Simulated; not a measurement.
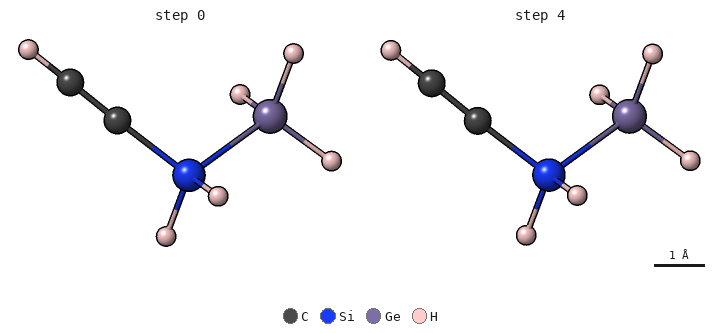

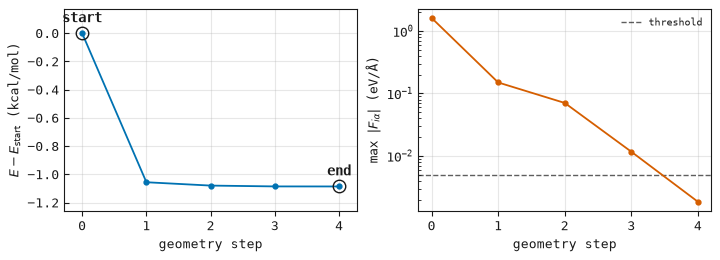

First and last geometry of a relaxation of C₂H₆GeSi, with the history of the run. The picture is a ball-and-stick view, seen at a tilt.

The start comes from PBE-D4/def2-SVP.

Method: RKS PBE0-D4/def2-TZVP.

The input:
```yaml
crystal:
  periodic: [false, false, false]
  atoms:
    - {symbol: C, position_ang: [2.735264, -0.346624, 0.318916]}
    - {symbol: C, position_ang: [1.672766, 0.159729, -0.035550]}
    - {symbol: Si, position_ang: [0.053922, 0.859295, -0.550773]}
    - {symbol: Ge, position_ang: [-1.697925, -0.545882, 0.281809]}
    - {symbol: H, position_ang: [3.680711, -0.774672, 0.627058]}
    - {symbol: H, position_ang: [-0.087279, 2.251265, 0.002729]}
    - {symbol: H, position_ang: [-0.001133, 0.930606, -2.052757]}
    - {symbol: H, position_ang: [-1.550348, -1.982179, -0.283619]}
    - {symbol: H, position_ang: [-1.636502, -0.612810, 1.829895]}
    - {symbol: H, position_ang: [-3.086376, 0.010072, -0.134706]}
basis:
  gaussian: {orbitals: def2-TZVP}
hamiltonian: {xc: pbe0, dispersion: d4}
relax: {f_tol: 0.005, max_steps: 150}
```

Q: What do the curves and the structures tell?

A: It converged. H5 moves most after the best rigid fit: 0.053 Å. By element the largest moves are H 0.053 Å, C 0.034 Å, Ge 0.015 Å, Si 0.007 Å. Some distances before and after: C1–C2 1.229 → 1.206 Å, Si3–H6 1.505 → 1.485 Å, C1–H5 1.083 → 1.066 Å, Si3–Ge4 2.395 → 2.380 Å. The energy falls by 1.09 kcal/mol in 4 geometry steps. The largest force component goes from 1.6 to 0.0018 eV/Å.

Run time: a run of the PBE0-D4/def2-TZVP relaxation behind this (10 atoms in its input) took 28 s of wall time on 4 threads of Arm Neoverse N1. The command was `dft run in.yaml --threads 4 --pin off --events-out ev --progress --plain --max-ram 10444MiB`. The host was shared with other jobs. The program was a development build.
